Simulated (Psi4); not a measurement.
## Energy and gradient calculation of C2H3I

System: C2H3I, SMILES C=CI.
Method: r2SCAN/def2-TZVP, RKS, core potentials def2 (Psi4 1.11).

The geometry comes from this level: GFN2-xTB.

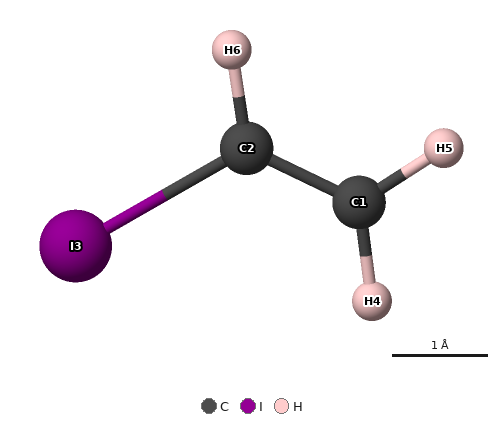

**Figure 1.** The input geometry (ball-and-stick view, seen at a tilt; atoms are numbered from 1 in the order of the input). Bond lengths as drawn: C–C 1.31 Å, C–H 1.08 Å and C–I 2.11 Å.

### Input file (input.dat)
```
memory 1600 mb

molecule {
  0 1
  C     -0.623630     0.074510    -0.453950
  C      0.367050     0.159830     0.405510
  I      1.855940    -1.318090     0.606980
  H     -0.746580    -0.761190    -1.121300
  H     -1.360720     0.858360    -0.517770
  H      0.507930     0.986570     1.080530
  symmetry c1
}

set {
  basis                     def2-TZVP
  scf_type                  df
  orbital_optimizer_package ooo
}

result, w = gradient("r2scan", return_wfn=True)
```

Launch command:
```bash
psi4 input.dat output.dat -n 1
```

### What the program printed
```
Psi4 1.11 release

gradient() will perform analytic gradient computation.

   => Loading Basis Set <=

    Name: DEF2-TZVP
    Role: ORBITAL
    Keyword: BASIS

    !!!  WARNING: ECP capability is in beta. Please check occupations closely.  !!!

         ---------------------------------------------------------
                                   SCF
                              RKS Reference
                        1 Threads,   1525 MiB Core
         ---------------------------------------------------------

  ==> Geometry <==

    Molecular point group: c1
    Full point group: C1

    Geometry (in Angstrom), charge = 0, multiplicity = 1:

       Center              X                  Y                   Z               Mass
    ------------   -----------------  -----------------  -----------------  -----------------
         C           -2.123268272063     1.135832639935    -0.946935758863    12.000000000000
         C           -1.132588272063     1.221152639935    -0.087475758863    12.000000000000
         I            0.356301727937    -0.256767360065     0.113994241137   126.904471900000
         H           -2.246218272063     0.300132639935    -1.614285758863     1.007825032230
         H           -2.860358272063     1.919682639935    -1.010755758863     1.007825032230
         H           -0.991708272063     2.047892639935     0.587544241137     1.007825032230

  Running in c1 symmetry.

  Rotational constants: A =      1.79650  B =      0.10750  C =      0.10143 [cm^-1]
  Rotational constants: A =  53857.79499  B =   3222.66193  C =   3040.71613 [MHz]
  Nuclear repulsion =  104.687587581209115

  Charge       = 0
  Multiplicity = 1
  Electrons    = 40
  Nalpha       = 20
  Nbeta        = 20

  ==> Algorithm <==

  SCF Algorithm Type is DF.
  DIIS enabled.
  MOM disabled.
  Fractional occupation disabled.
  Guess Type is SAD.
  Energy threshold   = 1.00e-08
  Density threshold  = 1.00e-08
  Integral threshold = 1.00e-12

  ==> Primary Basis <==

  Basis Set: DEF2-TZVP
    Blend: DEF2-TZVP
    Number of shells: 50
    Number of basis functions: 130
    Number of Cartesian functions: 149
    Spherical Harmonics?: true
    Max angular momentum: 3

  Core potential: DEF2-TZVP
    Number of shells: 4
    Number of ECP primitives: 29
    Number of ECP core electrons: 28
    Max angular momentum: 3

  ==> DFT Potential <==

   => LibXC <=

    Version 7.1.2

   => Composite Functional: R2SCAN <=

    r2SCAN Meta-GGA XC Functional  (0.1021/acs.jpclett.0c02405)

    Deriv               =              1
    GGA                 =           TRUE
    Meta                =           TRUE

    Exchange Hybrid     =          FALSE
    MP2 Hybrid          =          FALSE

   => Exchange Functionals <=

    1.0000   XC_MGGA_X_R2SCAN

   => Correlation Functionals <=

    1.0000   XC_MGGA_C_R2SCAN

   => LibXC Density Thresholds  <==

    XC_MGGA_C_R2SCAN:  1.00E-15
    XC_MGGA_X_R2SCAN:  1.00E-11

   => Molecular Quadrature <=

    Radial Scheme          =       TREUTLER
    Pruning Scheme         =           NONE
    Nuclear Scheme         =       TREUTLER

    Blocking Scheme        =         OCTREE
    BS radius alpha        =              1
    Pruning alpha          =              1
    Radial Points          =             75
    Spherical Points       =            302
    Total Points           =         129395
    Total Blocks           =           1027
    Max Points             =            256
    Max Functions          =            129
    Weights Tolerance      =       1.00E-15

   => Loading Basis Set <=

    Name: (DEF2-TZVP AUX)
    Role: JKFIT
    Keyword: DF_BASIS_SCF

  ==> Integral Setup <==

  DFHelper Memory: AOs need 0.058 GiB; user supplied 0.126 GiB.
  SCF_SUBTYPE=INCORE selected. In-core MEM_DF algorithm will be used.
  Using in-core AOs.

  ==> MemDFJK: Density-Fitted J/K Matrices <==

    J tasked:                   Yes
    K tasked:                    No
    wK tasked:                   No
    Memory [MiB]:               128
    Algorithm:                 Core
    Schwarz Cutoff:           1E-12
    Mask sparsity (%):       1.5266
    Fitting Condition:        1E-10

   => Auxiliary Basis Set <=

  Basis Set: (DEF2-TZVP AUX)
    Blend: DEF2-UNIVERSAL-JKFIT
    Number of shells: 114
    Number of basis functions: 422
    Number of Cartesian functions: 547
    Spherical Harmonics?: true
    Max angular momentum: 5

  Cached 100.0% of DFT collocation blocks in 0.992 [GiB].

  Minimum eigenvalue in the overlap matrix is 1.8531007441E-04.
  Reciprocal condition number of the overlap matrix is 2.6530933492E-05.
    Using symmetric orthogonalization.

  ==> Pre-Iterations <==

  SCF Guess: Superposition of Atomic Densities via on-the-fly atomic UHF (no occupation information).

   -------------------------
    Irrep   Nso     Nmo
   -------------------------
     A        130     130
   -------------------------
    Total     130     130
   -------------------------

  ==> Iterations <==

                           Total Energy        Delta E     RMS |[F,P]|

   @DF-RKS iter SAD:  -373.15287571359056   -3.73153e+02   0.00000e+00
   @DF-RKS iter   1:  -375.37576043754262   -3.75376e+02   7.57016e-03 ADIIS+DIIS
   @DF-RKS iter   2:  -375.37576043754262    0.00000e+00   8.45341e-03 EDIIS+DIIS
   @DF-RKS iter   3:  -375.74497409627975   -3.69214e-01   2.27281e-03 EDIIS+DIIS
   @DF-RKS iter   4:  -375.78474832287640   -3.97742e-02   6.16194e-04 EDIIS+DIIS
   @DF-RKS iter   5:  -375.78634316166705   -1.59484e-03   3.88747e-04 EDIIS+DIIS
   @DF-RKS iter   6:  -375.78770242756394   -1.35927e-03   6.31975e-05 ADIIS+DIIS
   @DF-RKS iter   7:  -375.78773675568078   -3.43281e-05   1.98419e-05 DIIS
   @DF-RKS iter   8:  -375.78773971075765   -2.95508e-06   7.88760e-06 DIIS
   @DF-RKS iter   9:  -375.78774013527681   -4.24519e-07   1.34066e-06 DIIS
   @DF-RKS iter  10:  -375.78774014605762   -1.07808e-08   4.66896e-07 DIIS
   @DF-RKS iter  11:  -375.78774014605762    0.00000e+00   4.34216e-07 DIIS
   @DF-RKS iter  12:  -375.78774014754606   -1.48844e-09   6.26156e-08 DIIS
   @DF-RKS iter  13:  -375.78774014757965   -3.35945e-11   2.46892e-08 DIIS
   @DF-RKS iter  14:  -375.78774014758113   -1.47793e-12   4.97300e-09 Converged
  Energy and wave function converged.

  ==> Post-Iterations <==

   Electrons on quadrature grid:
      Ntotal   =   39.9999959630 ; deviation = -4.037e-06

    Orbital Energies [Eh]
    ---------------------

    Doubly Occupied:

       1A    -10.090694     2A    -10.049769     3A     -6.784361
       4A     -4.805566     5A     -4.793892     6A     -4.793374
       7A     -1.856830     8A     -1.853131     9A     -1.852852
      10A     -1.843314    11A     -1.843310    12A     -0.766892
      13A     -0.661948    14A     -0.549877    15A     -0.450107
      16A     -0.408738    17A     -0.325302    18A     -0.305278
      19A     -0.245461    20A     -0.230873

    Virtual:

      21A     -0.053901    22A     -0.044314    23A      0.070743
      24A      0.093471    25A      0.128677    26A      0.164174
      27A      0.174510    28A      0.191534    29A      0.192512
      30A      0.196123    31A      0.200769    32A      0.212467
      33A      0.218290    34A      0.251093    35A      0.254995
      36A      0.289800    37A      0.332675    38A      0.341413
      39A      0.383788    40A      0.440163    41A      0.471211
      42A      0.500649    43A      0.509944    44A      0.548240
      45A      0.576071    46A      0.612169    47A      0.648474
      48A      0.678819    49A      0.740656    50A      0.763811
      51A      0.825251    52A      0.857514    53A      0.858468
      54A      0.866957    55A      0.879487    56A      0.941871
      57A      0.963423    58A      1.027467    59A      1.033395
      60A      1.098351    61A      1.154794    62A      1.174380
      63A      1.230203    64A      1.230842    65A      1.251783
      66A      1.310217    67A      1.369500    68A      1.396693
      69A      1.402902    70A      1.416985    71A      1.442773
      72A      1.465502    73A      1.551286    74A      1.574676
      75A      1.626528    76A      1.642522    77A      1.761848
      78A      1.781976    79A      1.832952    80A      1.846203
      81A      1.985008    82A      2.126274    83A      2.142940
      84A      2.253059    85A      2.335535    86A      2.437704
      87A      2.511900    88A      2.530952    89A      2.612355
      90A      2.697001    91A      2.729386    92A      2.740836
      93A      2.830837    94A      2.866767    95A      2.917419
      96A      3.028581    97A      3.033241    98A      3.036544
      99A      3.080876   100A      3.087783   101A      3.117994
     102A      3.140667   103A      3.157652   104A      3.169519
     105A      3.261021   106A      3.265717   107A      3.317638
     108A      3.429060   109A      3.443670   110A      3.474532
     111A      3.503483   112A      3.507593   113A      3.633012
     114A      3.790352   115A      3.820623   116A      4.173098
     117A      4.257519   118A      4.385884   119A      4.469796
     120A      4.473148   121A      4.633365   122A      4.696506
     123A      4.962897   124A     21.938676   125A     22.607334
     126A     34.561997   127A     34.581829   128A     34.758994
     129A     42.969187   130A    118.115184

    Final Occupation by Irrep:
              A
    DOCC [    20 ]
    NA   [    20 ]
    NB   [    20 ]

  @DF-RKS Final Energy:  -375.78774014758244

   => Energetics <=

    Nuclear Repulsion Energy =            104.6875875812091152
    One-Electron Energy =                -830.1642165772108228
    Two-Electron Energy =                 383.9238792003146727
    DFT Exchange-Correlation Energy =     -34.2349903518953411
    Empirical Dispersion Energy =           0.0000000000000000
    VV10 Nonlocal Energy =                  0.0000000000000000
    Total Energy =                       -375.7877401475824399

Computation Completed

Properties will be evaluated at   0.000000,   0.000000,   0.000000 [a0]

Properties computed using the SCF density matrix

 Multipole Moments:

 ------------------------------------------------------------------------------------
     Multipole            Electronic (a.u.)      Nuclear  (a.u.)        Total (a.u.)
 ------------------------------------------------------------------------------------

 L = 1.  Multiply by 2.5417464519 to convert [e a0] to [Debye]
 Dipole X            :         31.1941919          -31.6073341           -0.4131422
 Dipole Y            :        -22.3103257           22.6586394            0.3483137
 Dipole Z            :         10.0955149          -10.1933913           -0.0978764
 Magnitude           :                                                    0.5491710

 ------------------------------------------------------------------------------------

	total time  =         48 seconds =       0.80 minutes

         ------------------------------------------------------------
                                   SCF GRAD
         ------------------------------------------------------------

  ==> Geometry <==

    Molecular point group: c1
    Full point group: C1

    Geometry (in Angstrom), charge = 0, multiplicity = 1:

       Center              X                  Y                   Z               Mass
    ------------   -----------------  -----------------  -----------------  -----------------
         C           -2.123268272063     1.135832639935    -0.946935758863    12.000000000000
         C           -1.132588272063     1.221152639935    -0.087475758863    12.000000000000
         I            0.356301727937    -0.256767360065     0.113994241137   126.904471900000
         H           -2.246218272063     0.300132639935    -1.614285758863     1.007825032230
         H           -2.860358272063     1.919682639935    -1.010755758863     1.007825032230
         H           -0.991708272063     2.047892639935     0.587544241137     1.007825032230

  Nuclear repulsion =  104.687587581209115

  ==> Basis Set <==

  Basis Set: DEF2-TZVP
    Blend: DEF2-TZVP
    Number of shells: 50
    Number of basis functions: 130
    Number of Cartesian functions: 149
    Spherical Harmonics?: true
    Max angular momentum: 3

  Core potential: DEF2-TZVP
    Number of shells: 4
    Number of ECP primitives: 29
    Number of ECP core electrons: 28
    Max angular momentum: 3

  ==> DFJKGrad: Density-Fitted SCF Gradients <==

    Gradient:                    1
    J tasked:                  Yes
    K tasked:                   No
    wK tasked:                  No
    Integrals threads:           1
    Memory [MiB]:             1144
    Schwarz Cutoff:          1E-12
    Fitting Condition:       1E-10

   => Auxiliary Basis Set <=

  Basis Set: (DEF2-TZVP AUX)
    Blend: DEF2-UNIVERSAL-JKFIT
    Number of shells: 114
    Number of basis functions: 422
    Number of Cartesian functions: 547
    Spherical Harmonics?: true
    Max angular momentum: 5

  ==> DFT Potential <==

   => LibXC <=

    Version 7.1.2

   => Composite Functional: R2SCAN <=

    r2SCAN Meta-GGA XC Functional  (0.1021/acs.jpclett.0c02405)

    Deriv               =              1
    GGA                 =           TRUE
    Meta                =           TRUE

    Exchange Hybrid     =          FALSE
    MP2 Hybrid          =          FALSE

   => Exchange Functionals <=

    1.0000   XC_MGGA_X_R2SCAN

   => Correlation Functionals <=

    1.0000   XC_MGGA_C_R2SCAN

   => LibXC Density Thresholds  <==

    XC_MGGA_C_R2SCAN:  1.00E-15
    XC_MGGA_X_R2SCAN:  1.00E-11

   => Molecular Quadrature <=

    Radial Scheme          =       TREUTLER
    Pruning Scheme         =           NONE
    Nuclear Scheme         =       TREUTLER

    Blocking Scheme        =         OCTREE
    BS radius alpha        =              1
    Pruning alpha          =              1
    Radial Points          =             75
    Spherical Points       =            302
    Total Points           =         129395
    Total Blocks           =           1027
    Max Points             =            256
    Max Functions          =            129
    Weights Tolerance      =       1.00E-15

  -Total Gradient:
     Atom            X                  Y                   Z
    ------   -----------------  -----------------  -----------------
       1        0.002615880307     0.003145357548     0.004263300939
       2       -0.006662345725     0.003480609062    -0.003016212608
       3        0.002860057140    -0.003227757219     0.000134165139
       4        0.000141381215     0.003940350963     0.002764176677
       5        0.002916048834    -0.005099229076    -0.001086067936
       6       -0.001601803149    -0.002486329318    -0.003009232978

	total time  =          7 seconds =       0.12 minutes

    Psi4 run time: 0:00:55.33
```

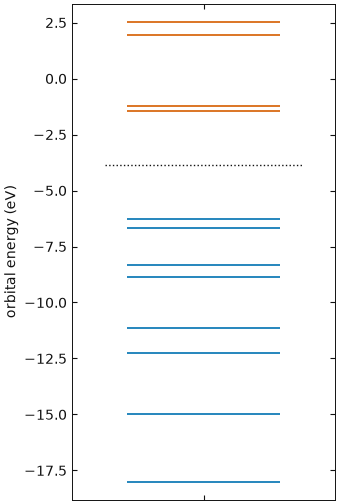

**Figure 2.** Orbital energies near the frontier; the dotted line parts filled from empty levels, and levels within 0.02 eV of each other stand side by side. Highest filled −6.28 eV, lowest empty −1.47 eV, 4.81 eV apart.

### Key numbers

```json
{"quantity": "outcome", "value": "converged"}
{"quantity": "total energy", "value": "−375.787740 hartree"}
{"quantity": "basis functions", "value": "130"}
{"quantity": "largest force", "value": "0.416 eV/Å"}
{"quantity": "HOMO", "value": "−6.28 eV"}
{"quantity": "LUMO", "value": "−1.47 eV"}
{"quantity": "dipole moment", "value": "1.40 D"}
{"quantity": "hardware", "value": "1 thread of AMD EPYC (Zen 3), 64 GiB of memory available, shared host"}
{"quantity": "wall time", "value": "58 s"}
{"quantity": "peak memory", "value": "1.3 GiB"}
```
